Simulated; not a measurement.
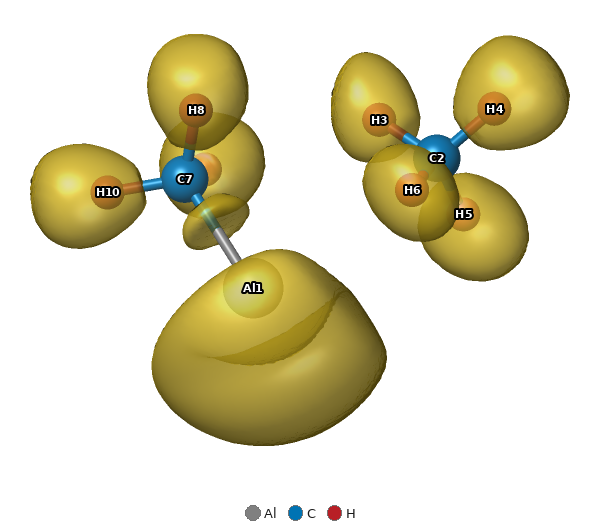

*CH$_{3}$Al···CH$_{4}$. Isosurface of the electron localisation function at 0.9 (yellow), seen at a tilt. Core shells and regions of very low density are left out.*

Level of theory: RKS PBE0/6-31G* in the program.

```xyz
10

Al    0.2876    0.8121   -1.3287
C     1.2621   -0.0678    1.5620
H     0.2015   -0.3169    1.4789
H     1.6869   -0.5995    2.4181
H     1.3858    1.0092    1.7072
H     1.8030   -0.3747    0.6522
C    -1.4790    0.0015   -0.8378
H    -1.4132   -1.0224   -0.4354
H    -2.0198    0.6063   -0.0884
H    -2.1309   -0.0476   -1.7277
```

Q: Where are the electrons localised?

A: At this value the surface marks out one region between bonded Al–C atoms (shared pairs), seven regions around hydrogen nuclei and one lobe on Al, pointing away from the bonds (lone pairs).

Values along some short contacts:
C2···Al1 (3.17 Å): the ELF dips to about 0.05 between them. C–Al (2.00 Å): the ELF peaks at about 0.95 between the atoms; a polar covalent bond.

Time and hardware: the PBE0/6-31G* relaxation behind this (10 atoms in its input) took 46 s (wall time) on one thread of Arm Neoverse V1, with a peak memory of 0.12 GiB. The host was shared with other jobs. The program was a development build.
